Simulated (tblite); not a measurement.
# C₆H₉OSi: geometry relaxation (part 3 of 4)

C₆H₉OSi, multiplicity 2; GFN2-xTB geometry optimisation, gas phase (tblite 0.8.0). It belongs to a series of runs on one base structure; here: H removed from Si.

Geometry of the input (Å):
```
C  -2.4852  0.5409  -0.0008
C  -1.7393  -0.6198  0.6297
C  -0.2741  -0.5311  0.3015
C  0.3866  -1.0562  -0.7901
O  1.6694  -0.7433  -0.7006
C  1.8824  -0.0150  0.3694
Si 3.4654  0.7095  0.9739
C  0.6818  0.1496  1.0423
H  -2.1088  1.5087  0.3817
H  -3.5643  0.3693  0.2825
H  -2.3516  0.5017  -1.1032
H  -1.9250  -0.5390  1.7183
H  -2.1612  -1.5611  0.2412
H  -0.0131  -1.6614  -1.5935
H  3.4223  2.1587  0.6404
H  4.5876  0.0957  0.2682
H  0.5201  0.7051  1.9785
```

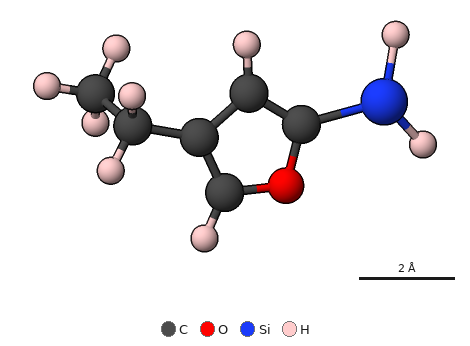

Fig. 1: The geometry at step 74 of the log (ball-and-stick view, seen on its broad side).

Trajectory as extended XYZ, continued
```
17
Properties=species:S:1:pos:R:3:forces:R:3 step=58 energy=-630.38247
C    -2.5553    0.5396   -0.0109    0.0120  -0.0090   0.0060
C    -1.7679   -0.6217    0.5996   -0.0150  -0.0060  -0.0040
C    -0.3063   -0.5184    0.3132   -0.0050  -0.0180   0.0120
C     0.4054   -1.1950   -0.6365   -0.0020   0.0040  -0.0120
O     1.7056   -0.8474   -0.6099   -0.0050   0.0000  -0.0060
C     1.8574    0.0831    0.3738   -0.0040  -0.0010  -0.0090
Si    3.5654    0.6581    0.7165    0.0140  -0.0150   0.0030
C     0.6360    0.3049    0.9715   -0.0140   0.0060   0.0010
H    -2.2202    1.4883    0.4031    0.0110  -0.0160  -0.0080
H    -3.6165    0.4240    0.2009    0.0150   0.0160  -0.0020
H    -2.4194    0.5684   -1.0902    0.0150  -0.0120   0.0170
H    -1.9216   -0.6277    1.6816    0.0050   0.0090  -0.0030
H    -2.1441   -1.5650    0.1986   -0.0030  -0.0030  -0.0150
H     0.1127   -1.9276   -1.3628   -0.0210  -0.0010   0.0030
H     3.6887    1.9119    1.4333   -0.0140   0.0100   0.0040
H     4.5286    0.3573   -0.3226    0.0170   0.0110  -0.0080
H     0.4445    0.9793    1.7805   -0.0060   0.0240   0.0210
17
Properties=species:S:1:pos:R:3:forces:R:3 step=60 energy=-630.38292
C    -2.5528    0.5401   -0.0104    0.0090  -0.0110   0.0000
C    -1.7675   -0.6225    0.6002   -0.0120   0.0020   0.0060
C    -0.3054   -0.5204    0.3147   -0.0210   0.0060  -0.0110
C     0.4041   -1.1956   -0.6375   -0.0120  -0.0090   0.0000
O     1.7049   -0.8492   -0.6123   -0.0170  -0.0130  -0.0120
C     1.8579    0.0806    0.3716   -0.0020   0.0070  -0.0290
Si    3.5644    0.6580    0.7139    0.0260  -0.0080   0.0110
C     0.6372    0.3056    0.9692   -0.0170  -0.0220   0.0180
H    -2.2177    1.4887    0.4034    0.0180  -0.0170  -0.0080
H    -3.6145    0.4267    0.1994    0.0090   0.0100   0.0040
H    -2.4158    0.5671   -1.0891    0.0180  -0.0030   0.0010
H    -1.9203   -0.6257    1.6821   -0.0020  -0.0040   0.0060
H    -2.1463   -1.5655    0.1996    0.0090   0.0100  -0.0050
H     0.1058   -1.9288   -1.3612    0.0000   0.0030   0.0020
H     3.6755    1.9087    1.4376   -0.0040   0.0140   0.0050
H     4.5346    0.3645   -0.3207    0.0100   0.0120  -0.0070
H     0.4488    0.9799    1.7790   -0.0110   0.0230   0.0190
17
Properties=species:S:1:pos:R:3:forces:R:3 step=62 energy=-630.38330
C    -2.5491    0.5400   -0.0105   -0.0020  -0.0040  -0.0060
C    -1.7683   -0.6241    0.6009    0.0030   0.0020   0.0150
C    -0.3058   -0.5228    0.3174   -0.0120   0.0230  -0.0090
C     0.4015   -1.1959   -0.6378   -0.0190  -0.0070   0.0130
O     1.7020   -0.8481   -0.6167   -0.0190  -0.0090  -0.0030
C     1.8569    0.0818    0.3674   -0.0030   0.0060  -0.0130
Si    3.5644    0.6591    0.7113   -0.0050  -0.0100   0.0080
C     0.6372    0.3048    0.9699    0.0080  -0.0180   0.0150
H    -2.2120    1.4880    0.4021    0.0240  -0.0100  -0.0050
H    -3.6108    0.4299    0.1991   -0.0070   0.0090   0.0040
H    -2.4113    0.5644   -1.0888    0.0160   0.0040  -0.0120
H    -1.9230   -0.6264    1.6821   -0.0040  -0.0130   0.0180
H    -2.1483   -1.5656    0.1982    0.0130   0.0060   0.0010
H     0.0982   -1.9303   -1.3580    0.0160   0.0030  -0.0090
H     3.6679    1.9085    1.4391    0.0020   0.0100   0.0000
H     4.5416    0.3694   -0.3181   -0.0010   0.0130  -0.0030
H     0.4520    0.9793    1.7818   -0.0100  -0.0050  -0.0140
17
Properties=species:S:1:pos:R:3:forces:R:3 step=64 energy=-630.38361
C    -2.5465    0.5393   -0.0110   -0.0050   0.0070  -0.0030
C    -1.7689   -0.6253    0.6025    0.0010   0.0040   0.0100
C    -0.3071   -0.5226    0.3188    0.0050   0.0040   0.0110
C     0.3984   -1.1959   -0.6374   -0.0100   0.0020   0.0070
O     1.6985   -0.8471   -0.6201   -0.0060   0.0030   0.0060
C     1.8558    0.0831    0.3637   -0.0030  -0.0060   0.0100
Si    3.5640    0.6589    0.7113   -0.0220  -0.0060   0.0020
C     0.6375    0.3029    0.9716    0.0150   0.0050  -0.0060
H    -2.2054    1.4863    0.4005    0.0180  -0.0010  -0.0020
H    -3.6084    0.4331    0.1992   -0.0050   0.0120  -0.0050
H    -2.4067    0.5625   -1.0893    0.0060   0.0000  -0.0040
H    -1.9250   -0.6284    1.6835   -0.0050  -0.0120   0.0130
H    -2.1486   -1.5655    0.1972    0.0110  -0.0050   0.0080
H     0.0937   -1.9300   -1.3568    0.0120  -0.0030  -0.0180
H     3.6628    1.9104    1.4378    0.0030  -0.0020  -0.0050
H     4.5455    0.3720   -0.3156   -0.0090   0.0130   0.0010
H     0.4533    0.9783    1.7837   -0.0050  -0.0170  -0.0240
17
Properties=species:S:1:pos:R:3:forces:R:3 step=66 energy=-630.38382
C    -2.5452    0.5394   -0.0111    0.0040   0.0100   0.0040
C    -1.7687   -0.6251    0.6046   -0.0060   0.0030   0.0010
C    -0.3076   -0.5217    0.3190    0.0040  -0.0200   0.0110
C     0.3959   -1.1964   -0.6375    0.0040  -0.0010  -0.0070
O     1.6965   -0.8492   -0.6215    0.0030   0.0020   0.0020
C     1.8558    0.0809    0.3617   -0.0010  -0.0110   0.0090
Si    3.5627    0.6570    0.7126   -0.0040   0.0050   0.0010
C     0.6390    0.3016    0.9711   -0.0060   0.0090  -0.0140
H    -2.2009    1.4853    0.4000    0.0090   0.0080   0.0000
H    -3.6077    0.4359    0.1984    0.0040   0.0120  -0.0090
H    -2.4028    0.5621   -1.0894   -0.0030  -0.0070   0.0070
H    -1.9237   -0.6287    1.6860   -0.0100  -0.0060  -0.0010
H    -2.1475   -1.5654    0.1987    0.0070  -0.0060   0.0130
H     0.0913   -1.9293   -1.3584    0.0040  -0.0020  -0.0120
H     3.6543    1.9101    1.4379    0.0050  -0.0050  -0.0050
H     4.5471    0.3773   -0.3137   -0.0110   0.0110   0.0020
H     0.4546    0.9782    1.7811   -0.0020  -0.0030  -0.0010
17
Properties=species:S:1:pos:R:3:forces:R:3 step=68 energy=-630.38396
C    -2.5441    0.5403   -0.0108    0.0100   0.0010   0.0060
C    -1.7687   -0.6244    0.6059   -0.0010  -0.0060   0.0000
C    -0.3075   -0.5227    0.3196   -0.0040  -0.0140  -0.0080
C     0.3946   -1.1977   -0.6379    0.0090  -0.0060  -0.0060
O     1.6956   -0.8516   -0.6221    0.0050  -0.0050  -0.0040
C     1.8561    0.0781    0.3608   -0.0010  -0.0030  -0.0020
Si    3.5616    0.6558    0.7131    0.0080   0.0090   0.0020
C     0.6396    0.3016    0.9692   -0.0160  -0.0060  -0.0030
H    -2.1985    1.4858    0.4000    0.0040   0.0090  -0.0010
H    -3.6070    0.4381    0.1972    0.0060   0.0120  -0.0040
H    -2.4006    0.5619   -1.0889   -0.0020  -0.0050   0.0040
H    -1.9231   -0.6283    1.6875   -0.0110   0.0010  -0.0030
H    -2.1466   -1.5655    0.2010   -0.0030  -0.0040   0.0090
H     0.0904   -1.9300   -1.3600    0.0020   0.0030   0.0010
H     3.6484    1.9079    1.4404    0.0060  -0.0010  -0.0010
H     4.5474    0.3838   -0.3137   -0.0090   0.0080  -0.0010
H     0.4554    0.9790    1.7781   -0.0020   0.0050   0.0110
17
Properties=species:S:1:pos:R:3:forces:R:3 step=70 energy=-630.38410
C    -2.5419    0.5413   -0.0105    0.0070  -0.0070   0.0020
C    -1.7692   -0.6248    0.6071    0.0030  -0.0120   0.0010
C    -0.3079   -0.5252    0.3209   -0.0030   0.0060  -0.0160
C     0.3936   -1.1993   -0.6379    0.0080  -0.0050   0.0030
O     1.6944   -0.8522   -0.6232    0.0070  -0.0060   0.0020
C     1.8553    0.0775    0.3596   -0.0010   0.0060  -0.0040
Si    3.5610    0.6558    0.7130   -0.0030   0.0090  -0.0010
C     0.6387    0.3016    0.9679   -0.0030  -0.0150   0.0100
H    -2.1942    1.4867    0.3994    0.0010   0.0010  -0.0030
H    -3.6052    0.4415    0.1961    0.0040   0.0130   0.0040
H    -2.3984    0.5606   -1.0885    0.0040   0.0010  -0.0010
H    -1.9260   -0.6296    1.6883   -0.0010   0.0080   0.0010
H    -2.1461   -1.5662    0.2026   -0.0180  -0.0050  -0.0010
H     0.0894   -1.9317   -1.3602    0.0020   0.0060   0.0050
H     3.6474    1.9062    1.4434    0.0040  -0.0020  -0.0010
H     4.5468    0.3904   -0.3154   -0.0080   0.0050  -0.0040
H     0.4552    0.9794    1.7770   -0.0020  -0.0020   0.0030
17
Properties=species:S:1:pos:R:3:forces:R:3 step=72 energy=-630.38421
C    -2.5396    0.5414   -0.0103   -0.0020  -0.0030  -0.0050
C    -1.7700   -0.6265    0.6078   -0.0020  -0.0040  -0.0030
C    -0.3086   -0.5269    0.3216    0.0040   0.0070  -0.0020
C     0.3934   -1.2003   -0.6374    0.0040   0.0020   0.0070
O     1.6937   -0.8513   -0.6239    0.0060   0.0010   0.0090
C     1.8540    0.0792    0.3588    0.0010   0.0020   0.0040
Si    3.5606    0.6567    0.7126   -0.0140   0.0090  -0.0050
C     0.6373    0.3011    0.9684    0.0110  -0.0070   0.0080
H    -2.1898    1.4869    0.3981    0.0040  -0.0100  -0.0030
H    -3.6034    0.4454    0.1957    0.0020   0.0080   0.0090
H    -2.3967    0.5590   -1.0884    0.0080   0.0020  -0.0030
H    -1.9297   -0.6316    1.6886    0.0120   0.0080   0.0010
H    -2.1471   -1.5675    0.2026   -0.0210  -0.0030  -0.0050
H     0.0892   -1.9328   -1.3592    0.0020   0.0010   0.0000
H     3.6509    1.9061    1.4450   -0.0010  -0.0080  -0.0030
H     4.5449    0.3938   -0.3180   -0.0100   0.0040  -0.0030
H     0.4539    0.9793    1.7777   -0.0030  -0.0110  -0.0070
17
Properties=species:S:1:pos:R:3:forces:R:3 step=74 energy=-630.38436
C    -2.5371    0.5414   -0.0103   -0.0080   0.0060  -0.0090
C    -1.7707   -0.6286    0.6085   -0.0080   0.0110  -0.0080
C    -0.3092   -0.5284    0.3217    0.0040  -0.0090   0.0150
C     0.3938   -1.2023   -0.6362   -0.0020   0.0040   0.0030
O     1.6937   -0.8520   -0.6233   -0.0010   0.0050   0.0060
C     1.8530    0.0801    0.3581    0.0000  -0.0080   0.0100
Si    3.5592    0.6580    0.7115   -0.0050   0.0110  -0.0060
C     0.6364    0.2999    0.9687    0.0040   0.0030  -0.0010
H    -2.1850    1.4867    0.3967    0.0120  -0.0130   0.0000
H    -3.6014    0.4512    0.1954   -0.0010  -0.0040   0.0090
H    -2.3940    0.5579   -1.0884    0.0060   0.0010  -0.0060
H    -1.9317   -0.6323    1.6892    0.0200   0.0040  -0.0050
H    -2.1498   -1.5692    0.2031   -0.0100   0.0090  -0.0010
H     0.0895   -1.9343   -1.3583    0.0040  -0.0040  -0.0020
H     3.6528    1.9037    1.4494   -0.0050  -0.0070  -0.0030
H     4.5413    0.4004   -0.3227   -0.0090   0.0020  -0.0020
H     0.4523    0.9797    1.7763   -0.0040  -0.0110  -0.0020
17
Properties=species:S:1:pos:R:3:forces:R:3 step=76 energy=-630.38452
C    -2.5350    0.5421   -0.0106   -0.0020   0.0070  -0.0050
C    -1.7714   -0.6293    0.6090   -0.0010   0.0120  -0.0050
C    -0.3094   -0.5307    0.3219   -0.0030  -0.0160   0.0090
C     0.3941   -1.2057   -0.6349   -0.0030  -0.0020  -0.0040
O     1.6941   -0.8555   -0.6219   -0.0070   0.0010  -0.0050
C     1.8527    0.0784    0.3575   -0.0020  -0.0120   0.0090
Si    3.5573    0.6594    0.7092    0.0100   0.0050  -0.0030
C     0.6363    0.2986    0.9675   -0.0130   0.0030  -0.0050
H    -2.1802    1.4862    0.3961    0.0190  -0.0030   0.0030
H    -3.5995    0.4569    0.1954   -0.0020  -0.0140   0.0030
H    -2.3901    0.5579   -1.0884   -0.0020   0.0000  -0.0080
H    -1.9307   -0.6306    1.6901    0.0140   0.0000  -0.0080
H    -2.1537   -1.5697    0.2053    0.0020   0.0190   0.0030
H     0.0902   -1.9374   -1.3577    0.0040  -0.0040   0.0040
H     3.6499    1.8976    1.4585   -0.0040   0.0050   0.0020
H     4.5373    0.4127   -0.3292   -0.0050   0.0010  -0.0050
H     0.4512    0.9811    1.7720   -0.0040  -0.0030   0.0140
17
Properties=species:S:1:pos:R:3:forces:R:3 step=77 energy=-630.38460
C    -2.5339    0.5428   -0.0110    0.0040   0.0050  -0.0010
C    -1.7718   -0.6292    0.6090    0.0050   0.0070  -0.0010
C    -0.3095   -0.5325    0.3223   -0.0050  -0.0100  -0.0010
C     0.3940   -1.2077   -0.6342   -0.0030  -0.0040  -0.0050
O     1.6941   -0.8573   -0.6214   -0.0060  -0.0020  -0.0070
C     1.8525    0.0773    0.3573   -0.0030  -0.0090   0.0070
Si    3.5564    0.6603    0.7078    0.0100   0.0000  -0.0030
C     0.6360    0.2980    0.9667   -0.0160   0.0000  -0.0020
H    -2.1772    1.4860    0.3959    0.0170   0.0030   0.0020
H    -3.5985    0.4592    0.1957    0.0000  -0.0140  -0.0020
H    -2.3881    0.5579   -1.0887   -0.0080   0.0010  -0.0070
H    -1.9299   -0.6297    1.6902    0.0080   0.0000  -0.0050
H    -2.1558   -1.5693    0.2064    0.0040   0.0160   0.0010
H     0.0905   -1.9395   -1.3572    0.0030  -0.0040   0.0070
H     3.6483    1.8941    1.4637   -0.0040   0.0110   0.0040
H     4.5352    0.4198   -0.3330   -0.0030   0.0010  -0.0070
H     0.4506    0.9817    1.7700   -0.0040  -0.0020   0.0190
17
Properties=species:S:1:pos:R:3:forces:R:3 step=79 energy=-630.38473
C    -2.5316    0.5439   -0.0119    0.0100   0.0000   0.0050
C    -1.7724   -0.6293    0.6090    0.0090  -0.0030   0.0040
C    -0.3100   -0.5359    0.3236   -0.0020   0.0090  -0.0130
C     0.3936   -1.2103   -0.6332    0.0000  -0.0030  -0.0040
O     1.6932   -0.8583   -0.6213    0.0000  -0.0030   0.0010
C     1.8514    0.0765    0.3574   -0.0020   0.0000   0.0050
Si    3.5553    0.6624    0.7059   -0.0040  -0.0080  -0.0030
C     0.6345    0.2969    0.9665   -0.0030  -0.0040   0.0060
H    -2.1703    1.4854    0.3949    0.0060   0.0090  -0.0030
H    -3.5962    0.4624    0.1963    0.0080  -0.0040  -0.0080
H    -2.3854    0.5574   -1.0898   -0.0140   0.0030   0.0010
H    -1.9298   -0.6293    1.6900   -0.0010   0.0040   0.0050
H    -2.1592   -1.5681    0.2072    0.0040   0.0020  -0.0050
H     0.0909   -1.9429   -1.3555    0.0010  -0.0070   0.0030
H     3.6486    1.8910    1.4698   -0.0060   0.0130   0.0040
H     4.5314    0.4288   -0.3386    0.0000   0.0000  -0.0100
H     0.4489    0.9811    1.7696   -0.0040  -0.0070   0.0130
17
Properties=species:S:1:pos:R:3:forces:R:3 step=81 energy=-630.38483
C    -2.5292    0.5445   -0.0124    0.0050   0.0010   0.0030
C    -1.7727   -0.6301    0.6090    0.0000  -0.0010   0.0010
C    -0.3106   -0.5375    0.3239    0.0040   0.0100  -0.0040
C     0.3934   -1.2108   -0.6332    0.0000   0.0020  -0.0010
O     1.6925   -0.8569   -0.6216    0.0050  -0.0020   0.0100
C     1.8499    0.0769    0.3585    0.0010   0.0030   0.0020
Si    3.5542    0.6639    0.7054   -0.0100  -0.0030   0.0000
C     0.6328    0.2957    0.9680    0.0100  -0.0020   0.0070
H    -2.1638    1.4851    0.3934   -0.0060   0.0060  -0.0080
H    -3.5939    0.4647    0.1964    0.0100   0.0060  -0.0030
H    -2.3849    0.5564   -1.0908   -0.0080   0.0040   0.0070
H    -1.9305   -0.6300    1.6899   -0.0020   0.0050   0.0050
H    -2.1611   -1.5676    0.2065    0.0050  -0.0080  -0.0060
H     0.0911   -1.9441   -1.3545    0.0010  -0.0100  -0.0050
H     3.6508    1.8930    1.4690   -0.0100   0.0040  -0.0010
H     4.5282    0.4306   -0.3410    0.0010  -0.0010  -0.0110
H     0.4468    0.9782    1.7729   -0.0030  -0.0140   0.0020
17
Properties=species:S:1:pos:R:3:forces:R:3 step=83 energy=-630.38494
C    -2.5262    0.5453   -0.0125   -0.0040   0.0030  -0.0030
C    -1.7726   -0.6307    0.6094   -0.0060   0.0040  -0.0040
C    -0.3110   -0.5385    0.3235    0.0030  -0.0050   0.0090
C     0.3932   -1.2113   -0.6338    0.0010   0.0030   0.0010
O     1.6923   -0.8572   -0.6210    0.0030  -0.0020   0.0070
C     1.8489    0.0757    0.3600    0.0030   0.0010  -0.0020
Si    3.5521    0.6653    0.7047    0.0040   0.0050   0.0060
C     0.6319    0.2934    0.9697    0.0070  -0.0030   0.0010
H    -2.1574    1.4854    0.3916   -0.0120   0.0030  -0.0080
H    -3.5909    0.4684    0.1959    0.0010   0.0100   0.0100
H    -2.3846    0.5558   -1.0911    0.0040   0.0030   0.0020
H    -1.9298   -0.6295    1.6907   -0.0040   0.0010  -0.0040
H    -2.1628   -1.5675    0.2066    0.0080  -0.0050   0.0000
H     0.0913   -1.9451   -1.3550    0.0030  -0.0030  -0.0030
H     3.6481    1.8952    1.4677   -0.0110   0.0000  -0.0030
H     4.5254    0.4334   -0.3428    0.0000  -0.0020  -0.0100
H     0.4451    0.9739    1.7760   -0.0020  -0.0110   0.0010
17
Properties=species:S:1:pos:R:3:forces:R:3 step=85 energy=-630.38502
C    -2.5240    0.5466   -0.0126   -0.0060   0.0010  -0.0050
C    -1.7725   -0.6303    0.6099    0.0000   0.0030  -0.0040
C    -0.3109   -0.5400    0.3231   -0.0010  -0.0130   0.0070
C     0.3930   -1.2129   -0.6344    0.0030  -0.0040   0.0020
O     1.6925   -0.8599   -0.6201   -0.0010  -0.0020  -0.0060
C     1.8490    0.0730    0.3606    0.0040  -0.0020  -0.0020
Si    3.5505    0.6669    0.7032    0.0140  -0.0010   0.0060
C     0.6322    0.2909    0.9701   -0.0030  -0.0050  -0.0020
H    -2.1535    1.4865    0.3901   -0.0080   0.0040  -0.0040
H    -3.5887    0.4724    0.1958   -0.0080   0.0070   0.0160
H    -2.3834    0.5562   -1.0910    0.0090   0.0010  -0.0070
H    -1.9284   -0.6273    1.6915   -0.0070  -0.0030  -0.0100
H    -2.1638   -1.5673    0.2082    0.0060   0.0030   0.0040
H     0.0917   -1.9469   -1.3561    0.0030   0.0050   0.0060
H     3.6406    1.8947    1.4693   -0.0060   0.0080   0.0010
H     4.5241    0.4393   -0.3449   -0.0010   0.0000  -0.0090
H     0.4445    0.9704    1.7768    0.0010  -0.0040   0.0060
17
Properties=species:S:1:pos:R:3:forces:R:3 step=87 energy=-630.38514
C    -2.5218    0.5484   -0.0132   -0.0030  -0.0010  -0.0030
C    -1.7726   -0.6298    0.6101    0.0070  -0.0010  -0.0010
C    -0.3108   -0.5429    0.3237    0.0000  -0.0050   0.0000
C     0.3928   -1.2147   -0.6348    0.0040  -0.0090   0.0060
O     1.6926   -0.8624   -0.6197   -0.0010   0.0030  -0.0110
C     1.8492    0.0702    0.3611    0.0040  -0.0030   0.0030
Si    3.5496    0.6692    0.7020    0.0080  -0.0140   0.0000
C     0.6325    0.2872    0.9712   -0.0020  -0.0040   0.0010
H    -2.1489    1.4881    0.3875   -0.0010   0.0030   0.0000
H    -3.5863    0.4780    0.1974   -0.0090   0.0020   0.0080
H    -2.3813    0.5563   -1.0916    0.0010  -0.0010  -0.0090
H    -1.9282   -0.6253    1.6915   -0.0080  -0.0030  -0.0050
H    -2.1646   -1.5671    0.2098   -0.0030   0.0060   0.0000
H     0.0923   -1.9486   -1.3570    0.0000   0.0060   0.0060
H     3.6321    1.8960    1.4698    0.0000   0.0160   0.0030
H     4.5227    0.4451   -0.3476   -0.0040   0.0040  -0.0030
H     0.4437    0.9643    1.7795    0.0060   0.0020   0.0050
```

Run time: the GFN2-xTB geometry optimisation behind this (17 atoms in its input) needed 1 s (wall time) on one thread of Arm Neoverse N1, with a peak memory of 0.18 GiB. The host was shared with other jobs, which can slow a run.
